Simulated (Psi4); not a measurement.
## Frequency calculation of AlH (part 1 of 4)

The run: frequency calculation of AlH, SMILES [AlH]. Method and program: BP86/6-311G**, RKS (Psi4 1.11).

The geometry was optimised with BP86/6-311G**.

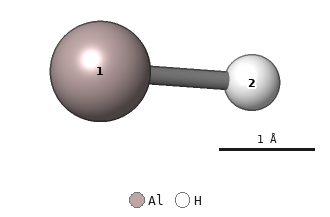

**Figure 1.** The structure (ball-and-stick view, seen at a tilt; atoms are numbered from 1 in the order of the input). Sticks mark near contacts.

The input (input.in)
```
memory 1.6 GB

molecule {
  0 1
  Al     0.096156    -0.070996    -0.054265
  H     -0.020227     0.060907     1.619810
  symmetry c1
}

set globals {
  reference                  rks
  t                          298.15
  rotational_symmetry_number 1
}

frequency('bp86/6-311G**')
print_variables()
```

Run as:
```bash
psi4 input.in input.out -n 1
```

The program's output
```
Psi4 1.11 release

         ----------------------------------------------------------
                                   FINDIF
         ----------------------------------------------------------

  Using finite-differences of gradients to determine vibrational frequencies and
  normal modes. Resulting frequencies are only valid at stationary points.
    Generating geometries for use with 3-point formula.
    Displacement size will be 5.00e-03.
    Number of atoms is 2.
    Number of irreps is 1.
    Number of SALCs is 3.
    Translations projected? 1. Rotations projected? 0.
    Index of SALCs per irrep:
      1 :  0  1  2
    Number of SALCs per irrep:
      Irrep 1: 3
    Number of geometries (including reference) is 7.
    Number of displacements per irrep:
      Irrep 1: 6
 7 displacements needed ...

  //>>>>>>>>>>>>>>>>>>>>>>>>>>>>>>>>>>>//
  //    FiniteDifference Computations  //
  //<<<<<<<<<<<<<<<<<<<<<<<<<<<<<<<<<<<//

    -----------------------------------------------------------------------
                               Psi4 1.11 release

    h
    h
    h

    -----------------------------------------------------------------------

    Memory:     1.5 GiB
    Threads:    1
                ecpint, einsums, f̶o̶r̶t̶e̶, gauxc, gcp, g̶d̶m̶a̶, geometric, g̶p̶u̶_̶d̶f̶c̶c̶,
                i̶n̶t̶e̶g̶r̶a̶t̶o̶r̶x̶x̶, i̶p̶i̶, libefp, m̶d̶i̶, m̶p̶2̶d̶, m̶r̶c̶c̶, ooo,
                o̶p̶e̶n̶f̶e̶r̶m̶i̶o̶n̶p̶s̶i̶4̶, pcmsolver, p̶s̶i̶4̶f̶o̶c̶k̶c̶i̶, p̶s̶i̶x̶a̶s̶,
                p̶y̶e̶i̶n̶s̶u̶m̶s̶, r̶e̶s̶p̶, s̶i̶m̶i̶n̶t̶, s̶n̶s̶m̶p̶2̶,
                v̶2̶r̶d̶m̶_̶c̶a̶s̶s̶c̶f̶

gradient() will perform analytic gradient computation.

   => Loading Basis Set <=

    Name: 6-311G**
    Role: ORBITAL
    Keyword: BASIS

         ---------------------------------------------------------
                                   SCF
                              RKS Reference
                        1 Threads,   1525 MiB Core
         ---------------------------------------------------------

  ==> Geometry <==

    Molecular point group: c1
    Full point group: C_inf_v

    Geometry (in Bohr), charge = 0, multiplicity = 1:

       Center              X                  Y                   Z               Mass
    ------------   -----------------  -----------------  -----------------  -----------------
         AL           0.000000000000     0.000000000000    -0.114538194642    26.981538530000
         H            0.000000000000    -0.000000000000     3.066421862000     1.007825032230

  Running in c1 symmetry.

  Rotational constants: A = ************  B =      6.12377  C =      6.12377 [cm^-1]
  Rotational constants: A = ************  B = 183586.04860  C = 183586.04860 [MHz]
  Nuclear repulsion =    4.086816485750490

  Charge       = 0
  Multiplicity = 1
  Electrons    = 14
  Nalpha       = 7
  Nbeta        = 7

  ==> Algorithm <==

  SCF Algorithm Type is DF.
  DIIS enabled.
  MOM disabled.
  Fractional occupation disabled.
  Guess Type is SAD.
  Energy threshold   = 1.00e-08
  Density threshold  = 1.00e-08
  Integral threshold = 1.00e-12

  ==> Primary Basis <==

  Basis Set: 6-311G**
    Blend: 6-311G**
    Number of shells: 16
    Number of basis functions: 32
    Number of Cartesian functions: 33
    Spherical Harmonics?: true
    Max angular momentum: 2

  ==> DFT Potential <==

   => LibXC <=

    Version 7.1.2

   => Composite Functional: BP86 <=

    BP86 GGA Exchange-Correlation Functional

    Deriv               =              1
    GGA                 =           TRUE
    Meta                =          FALSE

    Exchange Hybrid     =          FALSE
    MP2 Hybrid          =          FALSE

   => Exchange Functionals <=

    1.0000     XC_GGA_X_B88

   => Correlation Functionals <=

    1.0000     XC_GGA_C_P86

   => LibXC Density Thresholds  <==

    XC_GGA_C_P86:  1.00E-15
    XC_GGA_X_B88:  1.00E-15

   => Molecular Quadrature <=

    Radial Scheme          =       TREUTLER
    Pruning Scheme         =           NONE
    Nuclear Scheme         =       TREUTLER

    Blocking Scheme        =         OCTREE
    BS radius alpha        =              1
    Pruning alpha          =              1
    Radial Points          =             75
    Spherical Points       =            302
    Total Points           =          43819
    Total Blocks           =            404
    Max Points             =            252
    Max Functions          =             32
    Weights Tolerance      =       1.00E-15

   => Loading Basis Set <=

    Name: (6-311G** AUX)
    Role: JKFIT
    Keyword: DF_BASIS_SCF

  ==> Integral Setup <==

  DFHelper Memory: AOs need 0.002 GiB; user supplied 1.083 GiB.
  SCF_SUBTYPE=INCORE selected. In-core MEM_DF algorithm will be used.
  Using in-core AOs.

  ==> MemDFJK: Density-Fitted J/K Matrices <==

    J tasked:                   Yes
    K tasked:                    No
    wK tasked:                   No
    Memory [MiB]:              1108
    Algorithm:                 Core
    Schwarz Cutoff:           1E-12
    Mask sparsity (%):       0.0000
    Fitting Condition:        1E-10

   => Auxiliary Basis Set <=

  Basis Set: (6-311G** AUX)
    Blend: CC-PVTZ-JKFIT
    Number of shells: 47
    Number of basis functions: 151
    Number of Cartesian functions: 180
    Spherical Harmonics?: true
    Max angular momentum: 4

  Cached 100.0% of DFT collocation blocks in 0.035 [GiB].

  Minimum eigenvalue in the overlap matrix is 3.4250371781E-02.
  Reciprocal condition number of the overlap matrix is 8.9379680064E-03.
    Using symmetric orthogonalization.

  ==> Pre-Iterations <==

  SCF Guess: Superposition of Atomic Densities via on-the-fly atomic UHF (no occupation information).

   -------------------------
    Irrep   Nso     Nmo
   -------------------------
     A         32      32
   -------------------------
    Total      32      32
   -------------------------

  ==> Iterations <==

                           Total Energy        Delta E     RMS |[F,P]|

   @DF-RKS iter SAD:  -242.66981048760078   -2.42670e+02   0.00000e+00
   @DF-RKS iter   1:  -242.95986513018920   -2.90055e-01   8.67357e-03 ADIIS/DIIS
   @DF-RKS iter   2:  -242.97906580091470   -1.92007e-02   6.00300e-03 ADIIS/DIIS
   @DF-RKS iter   3:  -242.99779261851023   -1.87268e-02   6.25047e-04 ADIIS/DIIS
   @DF-RKS iter   4:  -242.99831388242899   -5.21264e-04   2.46141e-04 ADIIS/DIIS
   @DF-RKS iter   5:  -242.99837072601952   -5.68436e-05   1.19750e-05 DIIS
   @DF-RKS iter   6:  -242.99837089510635   -1.69087e-07   1.39694e-06 DIIS
   @DF-RKS iter   7:  -242.99837089743752   -2.33118e-09   2.96252e-07 DIIS
   @DF-RKS iter   8:  -242.99837089752643   -8.89031e-11   1.81792e-08 DIIS
   @DF-RKS iter   9:  -242.99837089752663   -1.98952e-13   1.98146e-09 DIIS
  Energy and wave function converged.

  ==> Post-Iterations <==

   Electrons on quadrature grid:
      Ntotal   =   13.9999992474 ; deviation = -7.526e-07

    Orbital Energies [Eh]
    ---------------------

    Doubly Occupied:

       1A    -55.421617     2A     -3.944717     3A     -2.550629
       4A     -2.550629     5A     -2.541273     6A     -0.329013
       7A     -0.184276

    Virtual:

       8A     -0.097134     9A     -0.097134    10A      0.028527
      11A      0.090240    12A      0.095664    13A      0.095664
      14A      0.137619    15A      0.344869    16A      0.413301
      17A      0.413301    18A      0.422105    19A      0.422105
      20A      0.578742    21A      0.622848    22A      0.622848
      23A      0.646868    24A      1.384920    25A      1.384920
      26A      1.795311    27A      2.436543    28A      3.939203
      29A      7.699333    30A      7.699333    31A      7.830344
      32A    119.260699

    Final Occupation by Irrep:
              A
    DOCC [     7 ]
    NA   [     7 ]
    NB   [     7 ]

  @DF-RKS Final Energy:  -242.99837089752663

   => Energetics <=

    Nuclear Repulsion Energy =              4.0868164857504903
    One-Electron Energy =                -345.6242581172089103
    Two-Electron Energy =                 117.5079775420293231
    DFT Exchange-Correlation Energy =     -18.9689068080975254
    Empirical Dispersion Energy =           0.0000000000000000
    VV10 Nonlocal Energy =                  0.0000000000000000
    Total Energy =                       -242.9983708975266268

Computation Completed

Properties will be evaluated at   0.000000,   0.000000,   0.000000 [a0]

Properties computed using the SCF density matrix

 Multipole Moments:

 ------------------------------------------------------------------------------------
     Multipole            Electronic (a.u.)      Nuclear  (a.u.)        Total (a.u.)
 ------------------------------------------------------------------------------------

 L = 1.  Multiply by 2.5417464519 to convert [e a0] to [Debye]
 Dipole X            :          0.0000000            0.0000000            0.0000000
 Dipole Y            :          0.0000000            0.0000000            0.0000000
 Dipole Z            :         -1.6541642            1.5774253           -0.0767389
 Magnitude           :                                                    0.0767389

 ------------------------------------------------------------------------------------

	total time  =          2 seconds =       0.03 minutes

         ------------------------------------------------------------
                                   SCF GRAD
         ------------------------------------------------------------

  ==> Geometry <==

    Molecular point group: c1
    Full point group: C_inf_v

    Geometry (in Bohr), charge = 0, multiplicity = 1:

       Center              X                  Y                   Z               Mass
    ------------   -----------------  -----------------  -----------------  -----------------
         AL           0.000000000000     0.000000000000    -0.114538194642    26.981538530000
         H            0.000000000000    -0.000000000000     3.066421862000     1.007825032230

  Nuclear repulsion =    4.086816485750490

  ==> Basis Set <==

  Basis Set: 6-311G**
    Blend: 6-311G**
    Number of shells: 16
    Number of basis functions: 32
    Number of Cartesian functions: 33
    Spherical Harmonics?: true
    Max angular momentum: 2

  ==> DFJKGrad: Density-Fitted SCF Gradients <==

    Gradient:                    1
    J tasked:                  Yes
    K tasked:                   No
    wK tasked:                  No
    Integrals threads:           1
    Memory [MiB]:             1144
    Schwarz Cutoff:          1E-12
    Fitting Condition:       1E-10

   => Auxiliary Basis Set <=

  Basis Set: (6-311G** AUX)
    Blend: CC-PVTZ-JKFIT
    Number of shells: 47
    Number of basis functions: 151
    Number of Cartesian functions: 180
    Spherical Harmonics?: true
    Max angular momentum: 4

   => Molecular Quadrature <=

    Radial Scheme          =       TREUTLER
    Pruning Scheme         =           NONE
    Nuclear Scheme         =       TREUTLER

    Blocking Scheme        =         OCTREE
    BS radius alpha        =              1
    Pruning alpha          =              1
    Radial Points          =             75
    Spherical Points       =            302
    Total Points           =          43819
    Total Blocks           =            404
    Max Points             =            252
    Max Functions          =             32
    Weights Tolerance      =       1.00E-15

  -Total Gradient:
     Atom            X                  Y                   Z
    ------   -----------------  -----------------  -----------------
       1        0.000000000000     0.000000000000     0.000020560764
       2        0.000000000000    -0.000000000000    -0.000020453309

	total time  =          0 seconds =       0.00 minutes

    Psi4 run time: 0:00:02.05

    -----------------------------------------------------------------------
                               Psi4 1.11 release

    h
    h
    h

    -----------------------------------------------------------------------

    Memory:     1.5 GiB
    Threads:    1
                ecpint, einsums, f̶o̶r̶t̶e̶, gauxc, gcp, g̶d̶m̶a̶, geometric, g̶p̶u̶_̶d̶f̶c̶c̶,
                i̶n̶t̶e̶g̶r̶a̶t̶o̶r̶x̶x̶, i̶p̶i̶, libefp, m̶d̶i̶, m̶p̶2̶d̶, m̶r̶c̶c̶, ooo,
                o̶p̶e̶n̶f̶e̶r̶m̶i̶o̶n̶p̶s̶i̶4̶, pcmsolver, p̶s̶i̶4̶f̶o̶c̶k̶c̶i̶, p̶s̶i̶x̶a̶s̶,
                p̶y̶e̶i̶n̶s̶u̶m̶s̶, r̶e̶s̶p̶, s̶i̶m̶i̶n̶t̶, s̶n̶s̶m̶p̶2̶,
                v̶2̶r̶d̶m̶_̶c̶a̶s̶s̶c̶f̶

gradient() will perform analytic gradient computation.

  ==> Geometry <==

    Molecular point group: c1
    Full point group: C_inf_v

    Geometry (in Bohr), charge = 0, multiplicity = 1:

       Center              X                  Y                   Z               Mass
    ------------   -----------------  -----------------  -----------------  -----------------
         AL          -0.000182655481     0.000000000000    -0.114538194642    26.981538530000
         H            0.004890061006    -0.000000000000     3.066421862000     1.007825032230

  Running in c1 symmetry.

  Rotational constants: A = ************  B =      6.12376  C =      6.12376 [cm^-1]
  Rotational constants: A = ************  B = 183585.58172  C = 183585.58172 [MHz]
  Nuclear repulsion =    4.086811289153207

  Charge       = 0
  Multiplicity = 1
  Electrons    = 14
  Nalpha       = 7
  Nbeta        = 7

   => Molecular Quadrature <=

    Radial Scheme          =       TREUTLER
    Pruning Scheme         =           NONE
    Nuclear Scheme         =       TREUTLER

    Blocking Scheme        =         OCTREE
    BS radius alpha        =              1
    Pruning alpha          =              1
    Radial Points          =             75
    Spherical Points       =            302
    Total Points           =          43819
    Total Blocks           =            398
    Max Points             =            256
    Max Functions          =             32
    Weights Tolerance      =       1.00E-15

   => Auxiliary Basis Set <=

  Basis Set: (6-311G** AUX)
    Blend: CC-PVTZ-JKFIT
    Number of shells: 47
    Number of basis functions: 151
    Number of Cartesian functions: 180
    Spherical Harmonics?: true
    Max angular momentum: 4

  Cached 100.0% of DFT collocation blocks in 0.035 [GiB].

  Minimum eigenvalue in the overlap matrix is 3.4250443085E-02.
  Reciprocal condition number of the overlap matrix is 8.9379906091E-03.
    Using symmetric orthogonalization.

  ==> Iterations <==

                           Total Energy        Delta E     RMS |[F,P]|

   @DF-RKS iter SAD:  -242.66981026751060   -2.42670e+02   0.00000e+00
   @DF-RKS iter   1:  -242.95986517419794   -2.90055e-01   8.67357e-03 ADIIS/DIIS
   @DF-RKS iter   2:  -242.97906576668004   -1.92006e-02   6.00300e-03 ADIIS/DIIS
   @DF-RKS iter   3:  -242.99779261115492   -1.87268e-02   6.25051e-04 ADIIS/DIIS
   @DF-RKS iter   4:  -242.99831388240716   -5.21271e-04   2.46141e-04 ADIIS/DIIS
   @DF-RKS iter   5:  -242.99837072610086   -5.68437e-05   1.19750e-05 DIIS
   @DF-RKS iter   6:  -242.99837089518763   -1.69087e-07   1.39694e-06 DIIS
   @DF-RKS iter   7:  -242.99837089751887   -2.33123e-09   2.96251e-07 DIIS
   @DF-RKS iter   8:  -242.99837089760820   -8.93294e-11   1.81792e-08 DIIS
   @DF-RKS iter   9:  -242.99837089760851   -3.12639e-13   1.98146e-09 DIIS
  Energy and wave function converged.

  ==> Post-Iterations <==

   Electrons on quadrature grid:
      Ntotal   =   13.9999992474 ; deviation = -7.526e-07

    Final Occupation by Irrep:
              A
    DOCC [     7 ]
    NA   [     7 ]
    NB   [     7 ]

  @DF-RKS Final Energy:  -242.99837089760851

   => Energetics <=

    Nuclear Repulsion Energy =              4.0868112891532071
    One-Electron Energy =                -345.6242470055505009
    Two-Electron Energy =                 117.5079712826112939
    DFT Exchange-Correlation Energy =     -18.9689064638225169
    Empirical Dispersion Energy =           0.0000000000000000
    VV10 Nonlocal Energy =                  0.0000000000000000
    Total Energy =                       -242.9983708976085097

Computation Completed

Properties will be evaluated at   0.000000,   0.000000,   0.000000 [a0]

Properties computed using the SCF density matrix

 Multipole Moments:

 ------------------------------------------------------------------------------------
     Multipole            Electronic (a.u.)      Nuclear  (a.u.)        Total (a.u.)
 ------------------------------------------------------------------------------------

 L = 1.  Multiply by 2.5417464519 to convert [e a0] to [Debye]
 Dipole X            :         -0.0026379            0.0025155           -0.0001224
 Dipole Y            :         -0.0000000            0.0000000           -0.0000000
 Dipole Z            :         -1.6541674            1.5774253           -0.0767421
 Magnitude           :                                                    0.0767422

 ------------------------------------------------------------------------------------

	total time  =          1 seconds =       0.02 minutes

         ------------------------------------------------------------
                                   SCF GRAD
         ------------------------------------------------------------

  ==> Geometry <==

    Molecular point group: c1
    Full point group: C_inf_v

    Geometry (in Bohr), charge = 0, multiplicity = 1:
```

Cost: the Psi4 run behind this (2 atoms in its input) needed 16 s of wall time on one thread of Intel Xeon Platinum 8259CL (Skylake/Cascade Lake). The host was shared, so the time is rough.
